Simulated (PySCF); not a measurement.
## Electronic structure of C₇H₈F₂ (charge +1, doublet) in real space

| atom | x (Å) | y (Å) | z (Å) |
| --- | --- | --- | --- |
| C | 2.2676 | 0.2868 | 0.5557 |
| C | 1.2892 | -0.7896 | 0.1429 |
| C | -0.1043 | -0.4013 | -0.0261 |
| C | -1.1990 | -1.2337 | -0.2036 |
| C | -2.3689 | -0.4874 | -0.4758 |
| C | -2.0442 | 0.8455 | -0.4648 |
| F | -2.8263 | 1.8478 | -0.7071 |
| C | -0.5976 | 1.0310 | -0.0629 |
| F | 0.1125 | 1.8314 | -0.8976 |
| H | 3.2652 | -0.1333 | 0.6471 |
| H | 1.9876 | 0.7307 | 1.5110 |
| H | 2.3106 | 1.0967 | -0.1738 |
| H | 1.6319 | -1.2386 | -0.8078 |
| H | 1.3329 | -1.6529 | 0.8268 |
| H | -1.1739 | -2.3092 | -0.1516 |
| H | -3.3457 | -0.8980 | -0.6652 |
| H | -0.5447 | 1.4860 | 0.9429 |

Geometry: GFN2-xTB.

These are results of UKS B3LYP, pcH-1 on C F H, non-relativistic, mean-field spin-orbit, GIAO (PySCF 2.14.0, density-fitted response routines), not measurements.

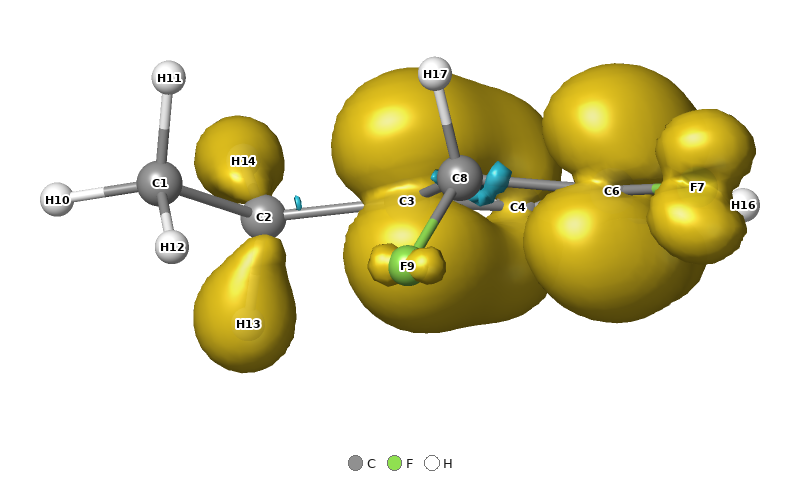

Figure 1. Isosurfaces of the spin density at +0.02 (yellow) and −0.02 e/Å³ (cyan), seen from one side.

**Which atoms carry the spin?**

The unpaired spin (1 electron) lies mostly on C3 (about 0.3), C6 (about 0.3), C4 (about 0.1), C5 (about 0.1) and F7 (about 0.1), in electrons by Hirshfeld's partition.

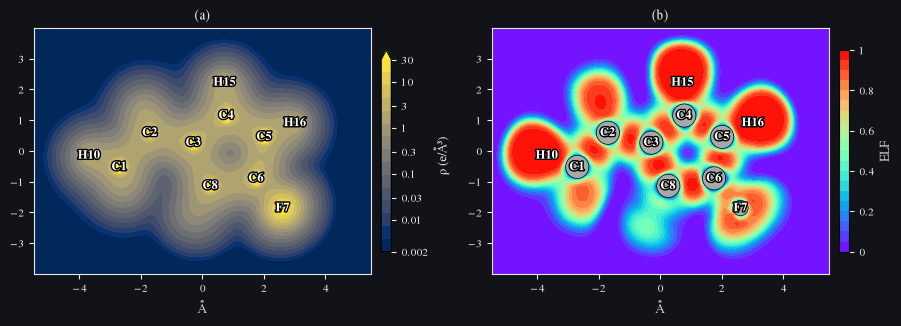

Figure 2. (a) total electron density; (b) ELF on the plane of atoms C6, C5 and H16. Grey discs cover the atomic cores in the ELF map.

**Interpret the plot.**

Atoms in the plane: C, F and H. C–F (1.29 Å): ρ is about 2.6 e/Å³ halfway; the ELF peaks at about 0.85 between the atoms, as expected for a shared but strongly polarised pair. C–C (1.37 Å): the density is about 2.2 e/Å³ at the midpoint; the ELF peaks at about 0.95 between the atoms, as expected for a covalent bond. C–H (1.08 Å): ρ is about 2.1 e/Å³ halfway; the ELF climbs to about 1 towards the hydrogen, as it does in any bond to H (an ordinary covalent bond to hydrogen). C–C (1.41 Å): ρ is about 2 e/Å³ halfway; the ELF peaks at about 0.95 between the atoms (localised, covalent bonding). C–C (1.46 Å): the density is about 1.9 e/Å³ at the midpoint; the ELF peaks at about 0.95 between the atoms: localised, covalent bonding. The ELF also peaks beside F7, away from the bonds: non-bonding electrons, paired or unpaired.

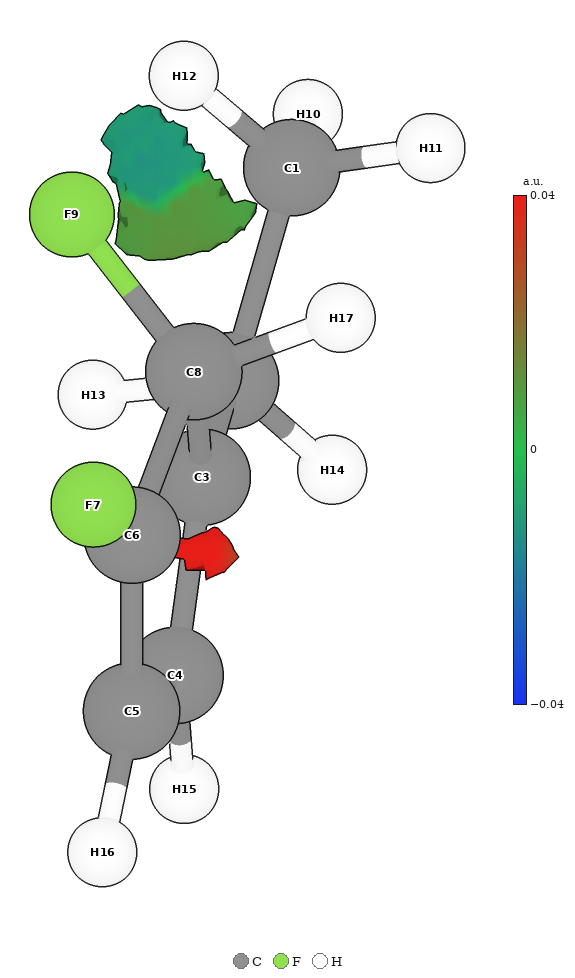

Figure 3. Non-covalent interaction (NCI) plot: the surface where the reduced density gradient is 0.5, for densities under 0.05 a.u., coloured by sign(λ₂)ρ; seen at an oblique angle.

**Identify the weak interactions.**

Near H12, F9 and C1: mostly steric crowding (olive to red); inside the ring or cage of C3, C4, C5, C6 and C8: steric crowding (red).

Timing: the PySCF run behind this (17 atoms in its input) needed 1.9 min on one thread of Arm Neoverse V1, with a peak memory of 1.1 GiB. The host was shared, so the time is rough.
